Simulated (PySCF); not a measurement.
## NMR shielding calculation, with input and output: C7H9N

C7H9N, computed with GIAO B97-2/pcSseg-1 NMR shielding, non-relativistic, gas phase (PySCF 2.14.0).

Some settings of this run were made unusual or wrong on purpose. The geometry comes from this level: GFN2-xTB. Figures and captions count atoms from 1; the log counts them from 0 in places.

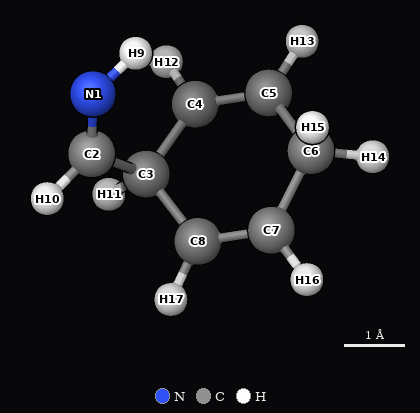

Figure 1. The structure as given in the input (ball-and-stick view, seen at a tilt; atoms are numbered from 1 in the order of the input).

Input file
```
{"job": {"kind": "nmr", "xc": "B97-2", "basis": "pcSseg-1", "pop": true, "scf": {"guess": "random", "max_cycle": 59}}, "charge": 0, "multiplicity": 1}
N     -2.140065     0.213055     1.347949
C     -1.879533    -0.575835     0.414045
C     -0.875129    -0.405915    -0.714449
C     -0.380400     1.005581    -0.808043
C      0.756408     1.399941    -0.259403
C      1.678343     0.464162     0.458753
C      1.388984    -0.965148     0.120373
C      0.250740    -1.360288    -0.423166
H     -1.620677     1.091542     1.321822
H     -2.407616    -1.525730     0.414488
H     -1.375665    -0.698140    -1.645809
H     -1.020859     1.703958    -1.328912
H      1.076747     2.430371    -0.330513
H      2.716963     0.702448     0.209522
H      1.577450     0.607271     1.542374
H      2.176111    -1.675791     0.328873
H      0.071200    -2.399452    -0.657812
```

The first line tells a small driver script what to run in PySCF; the rest is the geometry in Å.

Command:
```bash
OMP_NUM_THREADS=1 python <driver script> task.json out
```

The program's output
```
start from random orthonormal orbitals
final grid: 137800 points
cycle   1  E = -280.7665999159  dE = -2.309e+02  |g| = 1.424e+01  |ddm| = 3.946e+02
cycle   2  E = -215.5756370162  dE =  6.519e+01  |g| = 1.231e+01  |ddm| = 2.654e+02
cycle   3  E = -246.9703155491  dE = -3.139e+01  |g| = 1.296e+01  |ddm| = 2.635e+02
cycle   4  E = -304.0416849850  dE = -5.707e+01  |g| = 8.051e+00  |ddm| = 3.456e+01
cycle   5  E = -309.2325794834  dE = -5.191e+00  |g| = 6.450e+00  |ddm| = 2.475e+01
cycle   6  E = -324.3394397719  dE = -1.511e+01  |g| = 2.671e+00  |ddm| = 1.584e+01
cycle   7  E = -323.7335257675  dE =  6.059e-01  |g| = 2.857e+00  |ddm| = 5.118e+00
cycle   8  E = -326.5680850245  dE = -2.835e+00  |g| = 6.820e-01  |ddm| = 3.519e+00
cycle   9  E = -326.6326899245  dE = -6.460e-02  |g| = 5.059e-01  |ddm| = 9.003e-01
cycle  10  E = -326.6881197903  dE = -5.543e-02  |g| = 1.715e-01  |ddm| = 5.534e-01
cycle  11  E = -326.6945272092  dE = -6.407e-03  |g| = 8.059e-02  |ddm| = 1.735e-01
cycle  12  E = -326.6960379877  dE = -1.511e-03  |g| = 3.056e-02  |ddm| = 8.106e-02
cycle  13  E = -326.6962673324  dE = -2.293e-04  |g| = 7.825e-03  |ddm| = 3.823e-02
cycle  14  E = -326.6962809640  dE = -1.363e-05  |g| = 2.973e-03  |ddm| = 1.029e-02
cycle  15  E = -326.6962828864  dE = -1.922e-06  |g| = 1.020e-03  |ddm| = 2.878e-03
cycle  16  E = -326.6962831213  dE = -2.349e-07  |g| = 3.229e-04  |ddm| = 1.134e-03
cycle  17  E = -326.6962831466  dE = -2.528e-08  |g| = 5.639e-05  |ddm| = 3.147e-04
cycle  18  E = -326.6962831473  dE = -6.777e-10  |g| = 3.034e-05  |ddm| = 8.679e-05
converged SCF energy = -326.6962831473

GIAO shielding tensors (ppm)
atom      isotropic    diamagn.    paramagn.     s11        s22        s33       span
  0 N      -68.930     325.265    -394.196   -380.388    -85.682    259.278    639.666
  1 C       19.088     252.408    -233.320    -95.025     30.817    121.471    216.495
  2 C      136.230     250.347    -114.116    118.735    127.396    162.560     43.825
  3 C       57.680     254.540    -196.860    -52.600     65.792    159.848    212.448
  4 C       50.466     255.133    -204.667    -66.837     58.125    160.110    226.947
  5 C      154.901     248.807     -93.906    134.395    162.915    167.394     32.999
  6 C       55.742     254.702    -198.959    -55.010     61.864    160.373    215.384
  7 C       57.567     255.458    -197.891    -50.123     65.482    157.342    207.466
  8 H       21.173      35.482     -14.309     11.142     23.449     28.927     17.786
  9 H       24.125      29.247      -5.122     22.125     22.778     27.474      5.349
 10 H       28.291      31.899      -3.607     24.854     27.132     32.888      8.034
 11 H       25.952      32.084      -6.132     23.542     26.576     27.737      4.195
 12 H       25.370      31.059      -5.689     23.668     24.897     27.546      3.878
 13 H       28.984      28.974       0.010     24.470     27.734     34.747     10.277
 14 H       29.035      29.933      -0.898     25.807     26.462     34.837      9.030
 15 H       25.841      30.617      -4.777     23.499     26.079     27.944      4.445
 16 H       25.680      31.883      -6.203     23.526     25.924     27.589      4.063
```

What the run reported

- outcome: converged
- total energy: −326.696283 hartree
- HOMO: −6.63 eV
- LUMO: −0.26 eV
- dipole moment: 2.37 D
- isotropic shielding, N: −68.9 ppm
- isotropic shielding, C: 19.1 to 154.9 ppm
- isotropic shielding, H: 21.2 to 29.0 ppm
- hardware: 1 CPU thread, shared host
- wall time: 34 s
- peak memory: 0.82 GiB

Some settings of this run were drawn to be unusual or wrong. It converged; results that depend on the unusual settings are not reference values.

Hardware: one thread of Arm Neoverse V1. The machine was shared with other jobs.
